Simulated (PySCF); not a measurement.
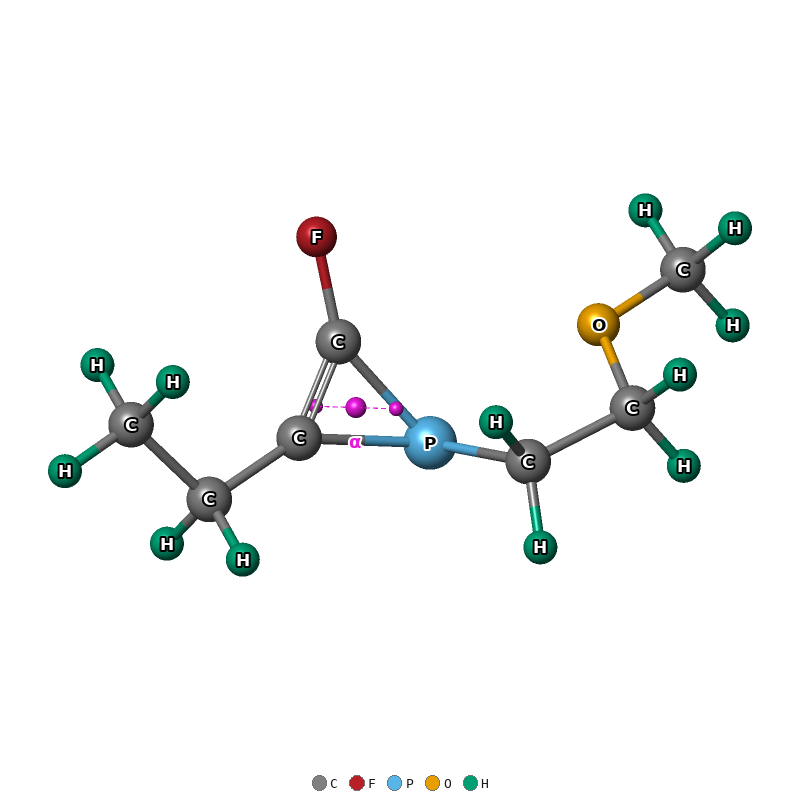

The small points mark where nucleus-independent chemical shifts (NICS) were computed: at the centre of each lettered ring and 1 Å above and below it. The computed structure is the end point of a GFN2-xTB optimisation. No frequency run is at hand to confirm it as a minimum. Properties computed with GIAO PBE0/pcSseg-1 NMR shielding, non-relativistic, gas phase (PySCF 2.14.0).

Give NICS(0), NICS(1) and the out-of-plane component NICS(1)zz for each ring (means of the two sides).

```tsv
ring	members	NICS(0)	NICS(1)	NICS(1)zz
α	C2P	−24.9	−5.0	−8.5
```

Values in ppm.

The geometry is semi-empirical. Around P such bond lengths and angles can be off by a tenth of an ångström or more and by several degrees, and values that hang on the shape move with them.

The PBE0/pcSseg-1 NMR shielding run behind this (22 atoms in its input) needed 4.1 min (wall time) on one thread (processor not recorded).
